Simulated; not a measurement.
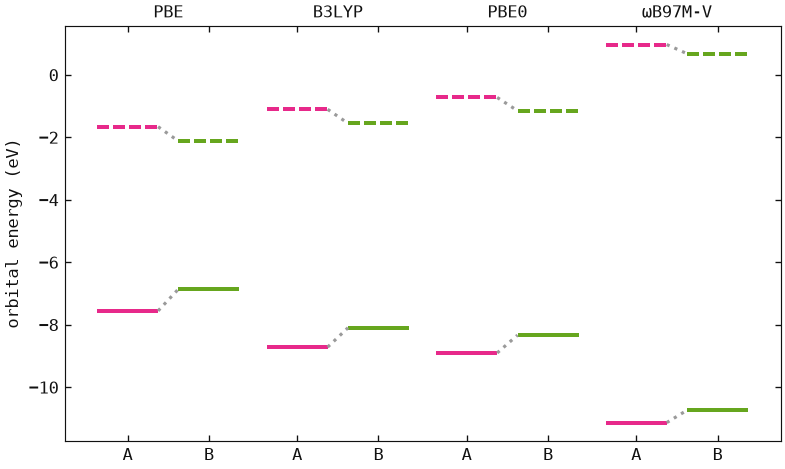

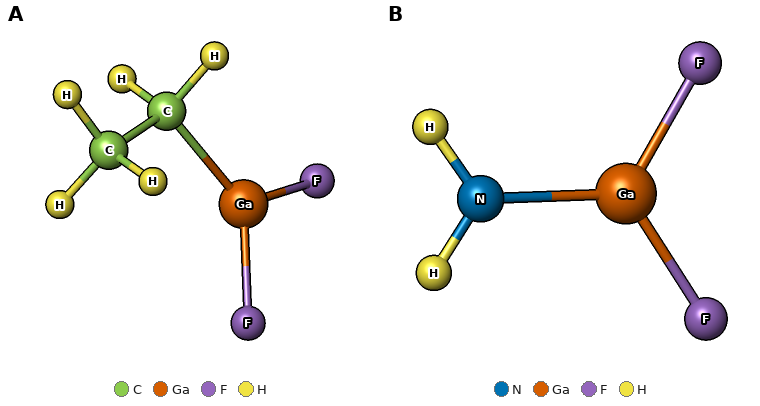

One change: A, C₂H₅F₂Ga (SMILES C[CH2][Ga]([F])[F]), becomes B, GaNH₂F₂ (SMILES [NH2][Ga]([F])[F]). C₂H₅ on Ga is replaced by NH₂. HOMO (solid) and LUMO (dashed) computed in def2-TZVPP at PBE0-D4/def2-TZVP geometries, both minima by their frequencies, gas phase. Empty levels above zero depend strongly on the basis.

What does the change do to HOMO and LUMO?

PBE: the HOMO rises by 0.70 eV, the LUMO falls by 0.46 eV, and the separation goes from 5.89 to 4.74 eV. B3LYP: the HOMO rises by 0.62 eV, the LUMO falls by 0.45 eV, and the separation goes from 7.61 to 6.55 eV. PBE0: the HOMO rises by 0.57 eV, the LUMO falls by 0.42 eV, and the separation goes from 8.18 to 7.18 eV. ωB97M-V: the HOMO rises by 0.40 eV, the LUMO falls by 0.29 eV, and the separation goes from 12.10 to 11.41 eV.

Do the functionals agree on the effect?

They agree on the direction for both levels; the HOMO shift lies between 0.40 and 0.70 eV and the LUMO shift between −0.46 and −0.29 eV, while the separations themselves differ by up to 6.7 eV between functionals.

Note: one conformer of each flexible molecule.
